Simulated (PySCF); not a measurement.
```yaml
atoms:
  - { symbol: C, position_ang: [-0.9954, 2.3233, -0.0357] }
  - { symbol: C, position_ang: [-0.5789, 1.2864, -1.0765] }
  - { symbol: N, position_ang: [-0.2763, -0.0068, -0.4991] }
  - { symbol: N, position_ang: [-1.4644, -0.7251, -0.2261] }
  - { symbol: C, position_ang: [-1.6279, -1.0824, 1.1648] }
  - { symbol: C, position_ang: [-1.6054, -1.8742, -1.0981] }
  - { symbol: Si, position_ang: [1.2977, -0.4815, 0.0402] }
  - { symbol: C, position_ang: [1.6901, -0.1526, 1.8828] }
  - { symbol: C, position_ang: [2.5869, 0.4583, -0.9865] }
  - { symbol: H, position_ang: [-1.2262, 3.2699, -0.5185] }
  - { symbol: H, position_ang: [-0.1909, 2.4798, 0.6789] }
  - { symbol: H, position_ang: [-1.8770, 1.9787, 0.4982] }
  - { symbol: H, position_ang: [-1.3936, 1.1489, -1.7946] }
  - { symbol: H, position_ang: [0.3020, 1.6361, -1.6152] }
  - { symbol: H, position_ang: [-1.4415, -0.2058, 1.7804] }
  - { symbol: H, position_ang: [-0.9533, -1.8898, 1.4830] }
  - { symbol: H, position_ang: [-2.6579, -1.4074, 1.3147] }
  - { symbol: H, position_ang: [-1.4481, -1.5507, -2.1249] }
  - { symbol: H, position_ang: [-0.8935, -2.6772, -0.8663] }
  - { symbol: H, position_ang: [-2.6188, -2.2613, -0.9984] }
  - { symbol: H, position_ang: [1.4231, -1.9294, -0.2112] }
  - { symbol: H, position_ang: [1.0718, -0.7464, 2.5495] }
  - { symbol: H, position_ang: [2.7259, -0.3963, 2.1016] }
  - { symbol: H, position_ang: [1.5419, 0.8916, 2.1475] }
  - { symbol: H, position_ang: [2.4098, 0.3569, -2.0518] }
  - { symbol: H, position_ang: [3.5773, 0.0667, -0.7798] }
  - { symbol: H, position_ang: [2.6025, 1.5167, -0.7468] }
```

Geometry: GFN2-xTB.

Level of theory: PySCF, PBE0/pcSseg-1, SCF density, gas phase, non-relativistic.

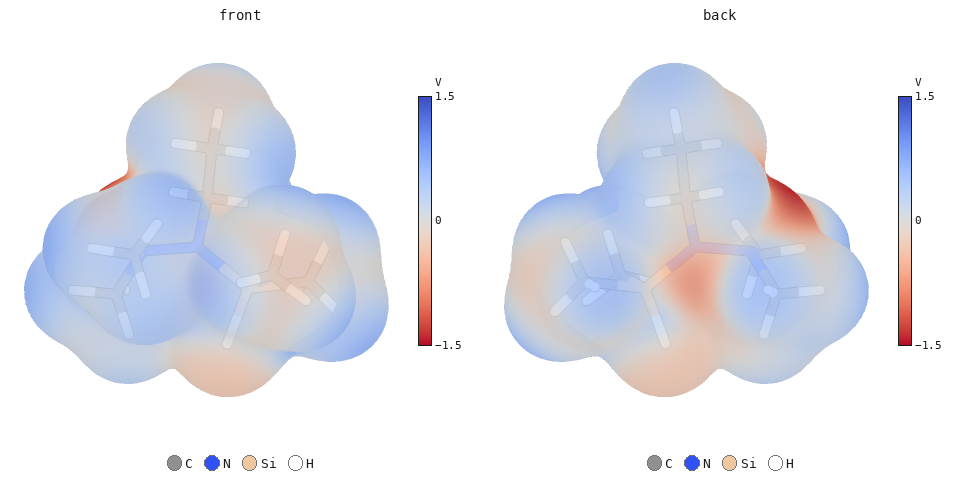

C$_{6}$H$_{18}$N$_{2}$Si. The molecular electrostatic potential painted on the density surface at 0.002 e/bohr³, seen from the front and from behind; the colour scale runs from red (negative) to blue (positive).

Q: Which sites attract a positive test charge, and which a negative one?

A: A positive charge is drawn to the negative regions and a negative charge to the positive ones. The most negative region (about −1.3 V, or −30 kcal/mol for a unit charge) lies over N4, the most positive (about +0.7 V, or +16 kcal/mol for a unit charge) over the C, H and Si atoms. N4 is a likely acceptor of a hydrogen bond.

Timing: the PBE0/pcSseg-1 NMR shielding run behind this (27 atoms in its input) took 69 s of wall time on one thread of Intel Xeon Platinum 8488C, with a peak memory of 1.2 GiB. The host was shared, so the time is rough.
